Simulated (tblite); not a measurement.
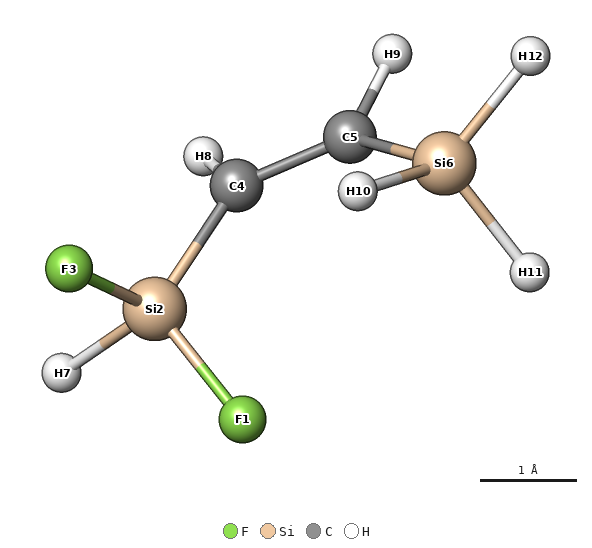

*The input geometry (ball-and-stick view, seen at a tilt; atoms are numbered from 1 in the order of the input).*

Bond lengths as drawn: C–C 1.35 Å, C–H 1.09 to 1.16 Å, C–Si 1.66 to 1.84 Å, F–Si 1.60 to 1.62 Å and H–Si 1.46 to 1.56 Å.

## Molecular dynamics of C2H6F2Si2

C2H6F2Si2, computed with GFN2-xTB, U-SCC, ALPB solvent dioxane (tblite 0.8.0).

The atoms were displaced at random from an optimised geometry.

### Log
```
Time[ps]      Etot[eV]     Epot[eV]     Ekin[eV]    T[K]
0.0000        -552.0528    -552.7458       0.6929   446.7
0.0050        -552.4438    -553.2452       0.8014   516.7
0.0100        -552.6766    -553.3311       0.6545   422.0
0.0150        -552.6487    -553.4015       0.7528   485.3
0.0200        -552.8279    -553.3094       0.4815   310.4
0.0250        -552.8013    -553.4623       0.6609   426.1
0.0300        -552.8124    -553.4587       0.6463   416.7
0.0350        -552.6928    -553.4582       0.7654   493.4
0.0400        -552.7644    -553.3686       0.6042   389.5
0.0450        -552.7706    -553.2537       0.4831   311.5
0.0500        -552.8019    -553.3904       0.5885   379.4
0.0550        -552.7219    -553.2945       0.5726   369.1
0.0600        -552.7512    -553.3500       0.5988   386.0
0.0650        -552.8950    -553.3828       0.4878   314.5
0.0700        -552.8176    -553.3665       0.5489   353.9
0.0750        -552.7970    -553.2786       0.4816   310.5
0.0800        -552.8824    -553.4450       0.5626   362.7
0.0850        -552.8967    -553.4574       0.5607   361.5
0.0900        -553.1130    -553.4225       0.3094   199.5
0.0950        -553.1197    -553.5254       0.4058   261.6
0.1000        -553.0118    -553.4810       0.4692   302.5
0.1050        -552.9807    -553.4440       0.4634   298.7
0.1100        -553.1849    -553.6258       0.4409   284.3
0.1150        -553.1804    -553.6449       0.4645   299.5
0.1200        -552.9833    -553.3498       0.3665   236.3
0.1250        -552.8631    -553.3883       0.5251   338.5
0.1300        -552.8948    -553.5321       0.6373   410.9
0.1350        -552.8147    -553.2929       0.4782   308.3
0.1400        -552.6718    -553.4286       0.7568   487.9
0.1450        -552.7522    -553.3012       0.5490   353.9
0.1500        -552.8154    -553.4524       0.6371   410.7
Energy: -53400.041714 kJ/mol
Dipole: 2.6043 D
Charges: [-0.3316  0.6328 -0.2413 -0.1321 -0.1301  0.4784 -0.0417  0.0392  0.0432
 -0.0878 -0.0881 -0.1409]
Final positions (angstrom):
F      1.640265    -1.229752    -1.029842
Si     1.767965     0.285458    -0.302360
F      1.806193     1.250036    -1.542153
C      0.478531     0.671236     0.992176
C     -0.764050     0.210047     1.019549
Si    -1.728543    -0.510759    -0.472522
H      3.033571     0.003647     0.348801
H      0.900407     1.157280     1.894340
H     -1.403181     0.560593     1.820620
H     -1.815576     0.365386    -1.628194
H     -1.180485    -1.836275    -0.923080
H     -3.155126    -0.481683     0.143360
```

### Trajectory as extended XYZ (Å, eV, eV/Å), 9 of the 31 frames kept, from step=0 to step=600
```
12
Properties=species:S:1:pos:R:3:forces:R:3 step=0 time_fs=0.0 energy=-552.74577 temperature=446.7
F     1.5499   -1.1453   -1.0982    0.0616  -0.1632  -0.1742
Si    1.7917    0.1663   -0.2129    7.8849  -1.2562  -5.9603
F     1.8252    1.3151   -1.3509    0.1047  -0.1394   0.0097
C     0.6023    0.4505    0.9073   -6.7664   0.8068   6.6027
C    -0.7107    0.1532    0.8650   -0.4520   1.2698   2.2523
Si   -1.7885   -0.3658   -0.5293   -0.3013  -0.1847  -1.8845
H     3.2319    0.0830    0.3706   -1.2704   0.0279  -0.6272
H     1.0084    0.6936    1.8914   -0.2947   0.3381   0.0840
H    -1.3406    0.3848    1.8063    1.0839  -0.4474  -1.1361
H    -1.3130    0.2422   -1.8375   -0.2738  -0.2593   0.6998
H    -1.7526   -1.8225   -0.6349    0.1010  -0.1933   0.0170
H    -3.2090   -0.0428   -0.3146    0.1225   0.2009   0.1167
12
Properties=species:S:1:pos:R:3:forces:R:3 step=80 time_fs=20.0 energy=-553.30942 temperature=310.4
F     1.6017   -1.1650   -1.1008   -0.0736  -0.4770  -0.3452
Si    1.9168    0.1585   -0.2917   -2.3613   0.3299   2.2977
F     1.7844    1.2913   -1.3819   -0.0703   0.5858  -0.7219
C     0.4887    0.4655    1.1174   -0.4433  -0.6273  -2.0842
C    -0.8223    0.1813    0.9857   -0.6576   0.1697  -0.1900
Si   -1.8005   -0.3750   -0.5657   -0.3609   1.3009   0.2889
H     3.2388    0.1830    0.1767    0.9005  -0.0842   0.2894
H     0.7394    1.0156    1.9782    0.7608   0.2629   0.9870
H    -1.6012    0.4061    1.7791    1.4056  -0.0058  -0.4388
H    -1.3598    0.4504   -1.7060    0.1265  -0.3419   0.0270
H    -1.8047   -1.7968   -0.6003    0.0833  -0.8695  -0.2458
H    -3.2659    0.0644   -0.4432    0.6903  -0.2435   0.1359
12
Properties=species:S:1:pos:R:3:forces:R:3 step=160 time_fs=40.0 energy=-553.36859 temperature=389.5
F     1.7037   -1.1421   -1.0785   -0.0377   0.2783   0.4192
Si    1.8298    0.2208   -0.1861    0.6034  -0.6553  -2.5924
F     1.7950    1.1977   -1.5267    0.1572  -0.3678   1.1443
C     0.4464    0.5127    0.9441   -0.0191   0.5401   1.8668
C    -0.8310    0.1790    0.9800   -0.4166   0.3454  -1.1288
Si   -1.7680   -0.3887   -0.5195   -0.3034  -0.6649  -1.0092
H     3.0955    0.0558    0.4736    0.2364   0.2432  -0.0556
H     0.8093    0.9674    1.8684    0.1150   0.2095   0.0565
H    -1.4680    0.5615    1.7450   -0.0813  -0.0980   0.7981
H    -1.5067    0.3109   -1.7911    0.0978  -0.0278   0.3366
H    -1.8250   -1.8262   -0.7363    0.6213  -0.4200  -0.0974
H    -3.1526   -0.3042   -0.1656   -0.9730   0.6173   0.2619
12
Properties=species:S:1:pos:R:3:forces:R:3 step=220 time_fs=55.0 energy=-553.29452 temperature=369.1
F     1.7391   -1.1098   -1.0003   -0.5055  -2.6160  -1.2475
Si    1.7848    0.2255   -0.2372   -0.3686   1.6013   1.5613
F     1.8116    1.1635   -1.5045    0.0032   0.9819  -0.8988
C     0.4135    0.6560    0.9715    0.7019  -0.4934  -1.1160
C    -0.8385    0.2137    0.9846   -0.2016  -0.0607   0.3318
Si   -1.7716   -0.4826   -0.5551    1.2557   1.7102   0.5872
H     3.1104    0.1477    0.2633    0.6661   0.2400   0.4964
H     0.7768    1.2660    1.7569    0.2434   0.3156   0.9865
H    -1.3304    0.4392    1.9430   -0.4537  -0.0995  -0.6342
H    -1.1670    0.4121   -1.6471   -0.7396  -0.6269   0.5112
H    -1.5062   -1.8524   -0.7940    0.1408  -0.9999  -0.2295
H    -3.0753   -0.2464    0.0156   -0.7421   0.0474  -0.3484
12
Properties=species:S:1:pos:R:3:forces:R:3 step=300 time_fs=75.0 energy=-553.27861 temperature=310.5
F     1.7077   -1.1983   -1.0548    0.0611   1.6889   1.0663
Si    1.8050    0.2953   -0.2376    0.2124  -0.8091  -0.5344
F     1.8161    1.2213   -1.5941    0.0919  -0.4790   0.8958
C     0.4176    0.7093    1.0078   -0.0883  -0.7724  -0.7196
C    -0.8104    0.1730    1.0358   -0.8335  -0.3838   0.0464
Si   -1.7681   -0.5302   -0.4969    0.5721  -1.0307   1.0488
H     3.1122    0.2988    0.5486   -0.9202  -0.0139  -0.9086
H     0.7837    1.3052    1.8240    0.0063   0.0257   0.4619
H    -1.4960    0.2369    1.9270    0.9701   0.3781  -0.6847
H    -1.2697    0.2536   -1.5441    0.5373   0.7782  -1.2977
H    -1.7302   -1.9784   -0.8997    0.0938   0.5435   0.4285
H    -3.1303   -0.1436   -0.2559   -0.7030   0.0744   0.1973
12
Properties=species:S:1:pos:R:3:forces:R:3 step=380 time_fs=95.0 energy=-553.52544 temperature=261.6
F     1.7008   -1.1148   -1.0080   -0.1963  -0.5755  -0.1667
Si    1.7614    0.3040   -0.2954    1.4251   0.1866  -0.1589
F     1.8303    1.1980   -1.6207   -0.1369   0.2886  -0.0882
C     0.4819    0.6249    0.9806    0.0980  -0.6273  -0.3128
C    -0.7378    0.1241    1.0634   -1.6939  -0.0169  -0.6720
Si   -1.8000   -0.5081   -0.4526    0.6150  -0.0872  -0.2283
H     3.1150    0.3535    0.3071   -0.4625   0.0388  -0.2645
H     0.9352    0.9777    1.8655    0.3004   0.6638   1.0211
H    -1.2696    0.2925    2.0067    0.0165  -0.2408  -0.2620
H    -1.3600    0.2294   -1.7351   -0.4011  -0.3501   0.9559
H    -1.5752   -1.9756   -0.7709   -0.0908   0.6973   0.3392
H    -3.2394   -0.3086   -0.0827    0.5265   0.0228  -0.1628
12
Properties=species:S:1:pos:R:3:forces:R:3 step=440 time_fs=110.0 energy=-553.62580 temperature=284.3
F     1.6386   -1.1208   -1.0326    0.0403   0.0379   0.4196
Si    1.8217    0.2937   -0.2713    0.1766   0.3017  -1.1547
F     1.8139    1.1469   -1.6730   -0.1243  -0.0427   0.6755
C     0.5128    0.6254    1.0245   -0.0080  -0.3818  -0.2393
C    -0.7446    0.1488    1.0010    0.2541   0.4641   0.7308
Si   -1.8177   -0.4864   -0.4164    1.3776   0.5442  -1.0729
H     3.1861    0.4802    0.1941   -0.1333  -0.1645  -0.0097
H     0.9548    1.1169    1.9067   -0.5741  -0.3383  -0.1686
H    -1.3129    0.2519    1.9268    0.0298   0.1559   0.0030
H    -1.4764    0.4118   -1.5857   -0.2454  -0.3986   0.4640
H    -1.5423   -1.8632   -0.7702    0.1260  -0.3452   0.0081
H    -3.1962   -0.3706   -0.0901   -0.9193   0.1673   0.3442
12
Properties=species:S:1:pos:R:3:forces:R:3 step=520 time_fs=130.0 energy=-553.53212 temperature=410.9
F     1.5857   -1.1257   -1.0635   -0.1479  -0.2151   0.0026
Si    1.8382    0.2458   -0.2731   -1.2763   1.1416  -1.6347
F     1.8313    1.2367   -1.6502    0.0357  -0.7921   1.4072
C     0.4887    0.6663    0.9800    0.5927  -0.3231   0.8931
C    -0.7597    0.1829    1.0692   -0.3024   0.1399  -0.7191
Si   -1.7951   -0.5130   -0.4300    0.8362   0.2270   0.6783
H     3.1692    0.1291    0.1713    0.7904   0.0916   0.3211
H     0.9712    1.1251    1.8869   -0.6406  -0.3165  -0.6173
H    -1.3438    0.2725    1.9975    0.4516   0.2346  -0.3296
H    -1.6541    0.2941   -1.6515    0.1428  -0.1365   0.0930
H    -1.3098   -1.9029   -0.5373   -0.2969   0.1540  -0.1367
H    -3.1741   -0.3114    0.0127   -0.1854  -0.2053   0.0422
12
Properties=species:S:1:pos:R:3:forces:R:3 step=600 time_fs=150.0 energy=-553.45243 temperature=410.7
F     1.6403   -1.2297   -1.0298   -0.1941   1.4096   0.4236
Si    1.7680    0.2855   -0.3024    0.3179  -2.3262   0.5560
F     1.8062    1.2500   -1.5421    0.0136   0.5143  -0.6803
C     0.4785    0.6712    0.9922    0.7575  -0.0966   0.3836
C    -0.7641    0.2100    1.0195   -0.7999   0.5659  -0.7812
Si   -1.7285   -0.5108   -0.4725   -0.5477  -0.5240   0.8064
H     3.0336    0.0037    0.3488    0.1522   0.3694  -0.1617
H     0.9004    1.1573    1.8943   -0.3469  -0.0925  -0.5234
H    -1.4032    0.5606    1.8206    0.0155  -0.3275   0.3135
H    -1.8156    0.3654   -1.6282    0.1363   0.2433  -0.1715
H    -1.1805   -1.8363   -0.9231   -0.3545   0.5548   0.3375
H    -3.1551   -0.4817    0.1434    0.8501  -0.2903  -0.5022
```

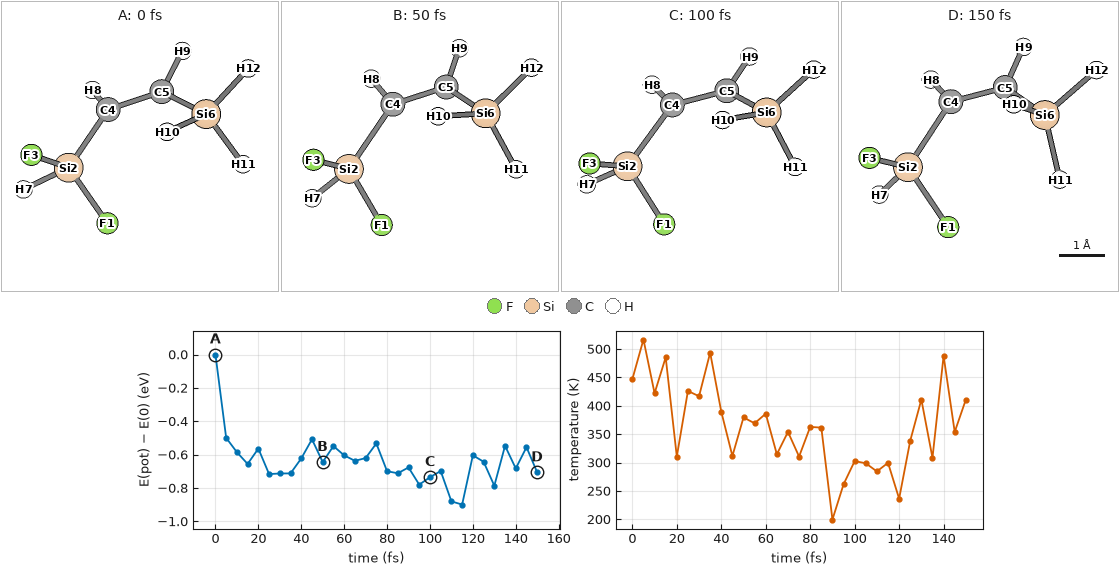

*Frames of the molecular dynamics (ball-and-stick, seen at a tilt) above the curves, on which the letters mark them.*

The trajectory kept here has 31 frames over 150 fs. The temperature starts at 447 K, ranges from 200 to 517 K and averages 327 K over the second half. The potential energy ends 0.707 eV below its first value. After an unweighted best fit of the last frame on the first, the root-mean-square displacement is 0.33 Å, and H11 has moved furthest (0.69 Å).

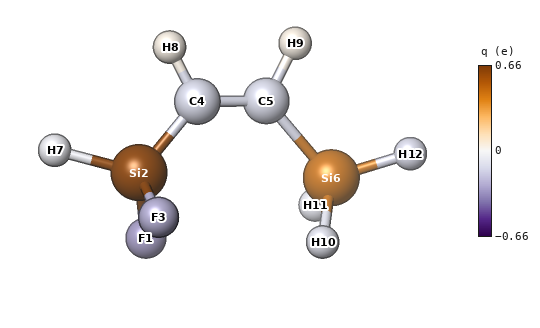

*Mulliken charges, as the colour of each atom (ball-and-stick view, seen at a tilt; atoms are numbered from 1 in the order of the input).*

By element: F −0.33 to −0.24, Si +0.48 to +0.63, C −0.13 and H −0.14 to +0.04 e.

The run was set up as follows.

### Input file (script.py)
```python
import json
import numpy as np
from ase.io import read
from tblite.ase import TBLite
from ase.units import kJ, mol as mol_
from ase.units import Debye
from ase import units
from ase.md.velocitydistribution import MaxwellBoltzmannDistribution, Stationary, ZeroRotation
from ase.md.andersen import Andersen

mol = read("start.xyz")
start = mol.get_positions()

mol.calc = TBLite(
    method="GFN2-xTB",
    accuracy=0.1,
    max_iterations=80,
    spin_polarization=1.0,
    solvation=("alpb", "dioxane"),
    verbosity=0,
)
MaxwellBoltzmannDistribution(mol, temperature_K=400, rng=np.random.default_rng(260))
Stationary(mol)
ZeroRotation(mol)
dyn = Andersen(mol, timestep=0.25 * units.fs, temperature_K=400, andersen_prob=0.02, rng=np.random.RandomState(260), trajectory="md.traj", logfile="-", loginterval=20)
dyn.run(600)
print(f"Energy: {mol.get_potential_energy() / (kJ / mol_):.6f} kJ/mol")
print(f"Dipole: {np.linalg.norm(mol.get_dipole_moment()) / Debye:.4f} D")
print("Charges:", np.round(mol.get_charges(), 4))
print("Final positions (angstrom):")
for a in mol:
    print(f"{a.symbol:<2} {a.x:12.6f} {a.y:12.6f} {a.z:12.6f}")
json.dump(dict(energy=mol.get_potential_energy(), forces=mol.get_forces().tolist(), dipole=mol.get_dipole_moment().tolist(), charges=mol.get_charges().tolist(),
               symbols=mol.get_chemical_symbols(), start=start.tolist(), final=mol.positions.tolist()), open("results.json", "w"))
```

### File start.xyz
```
12

F      1.549944    -1.145323    -1.098206
Si     1.791656     0.166352    -0.212850
F      1.825159     1.315057    -1.350900
C      0.602320     0.450496     0.907338
C     -0.710698     0.153220     0.864968
Si    -1.788535    -0.365768    -0.529330
H      3.231877     0.083004     0.370574
H      1.008409     0.693651     1.891416
H     -1.340590     0.384818     1.806353
H     -1.312949     0.242173    -1.837478
H     -1.752617    -1.822531    -0.634881
H     -3.208999    -0.042772    -0.314593
```

Command:
```bash
python script.py
```

### Key numbers

```json
{"quantity": "outcome", "value": "finished"}
{"quantity": "mean temperature over the second half", "value": "327 K"}
{"quantity": "trajectory", "value": "31 frames kept, 150 fs"}
{"quantity": "potential energy (last step)", "value": "−20.339002 hartree"}
{"quantity": "largest force (last step)", "value": "2.413 eV/Å"}
{"quantity": "dipole moment (last step)", "value": "2.60 D"}
{"quantity": "hardware", "value": "1 thread of Arm Neoverse V2, 24 GiB of memory available, shared host"}
{"quantity": "wall time", "value": "5.1 s"}
{"quantity": "peak memory", "value": "0.11 GiB"}
```

Settings chosen away from the usual ones: accuracy; max_iter; solvent; solvent_model; spinpol. So short a trajectory is not equilibrated.
